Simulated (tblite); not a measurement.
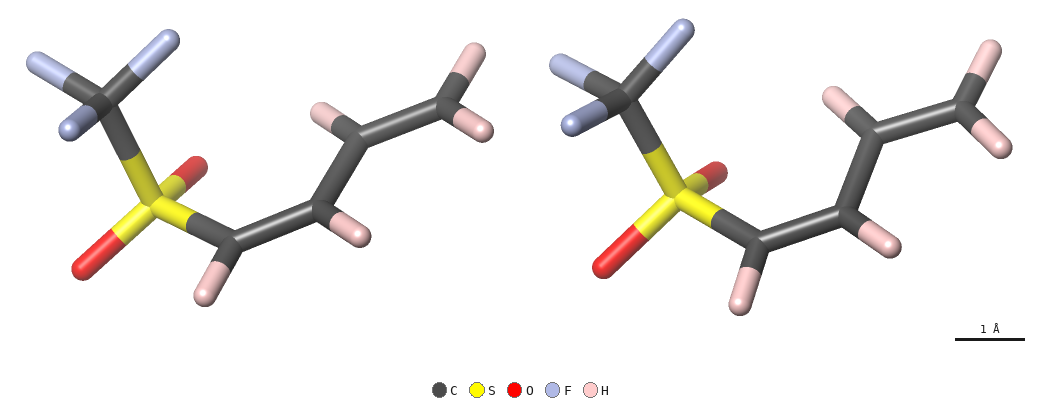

Two geometries of C5H5F3O2S, drawn at one scale. One is the start of a relaxation, the other its converged end. Style: stick. Shown at a tilt.

Level of theory: tblite 0.8.0, GFN2-xTB geometry optimisation, gas phase. 

Question: Which one is relaxed?

Answer: The left one is the relaxed one. Over 67 geometry steps the energy falls by 116.9 kJ/mol. An H atom moves most after the best rigid fit: 0.33 Å. By element the largest moves are H 0.33 Å, F 0.28 Å, S 0.23 Å, O 0.18 Å, C 0.12 Å. Among the contacts that change: C–S 1.784 → 1.902 Å, O–S 1.524 → 1.426 Å, C–F 1.398 → 1.323 Å, C–S 1.725 → 1.775 Å. Among the angles between lasting bonds that change: C–S–C 113.3° → 100.3°, O–S–O 109.4° → 119.3°, C–C–H 115.4° → 124.4°. The run took 0.62 s on 2 threads of AMD EPYC 7B13, on a shared host.
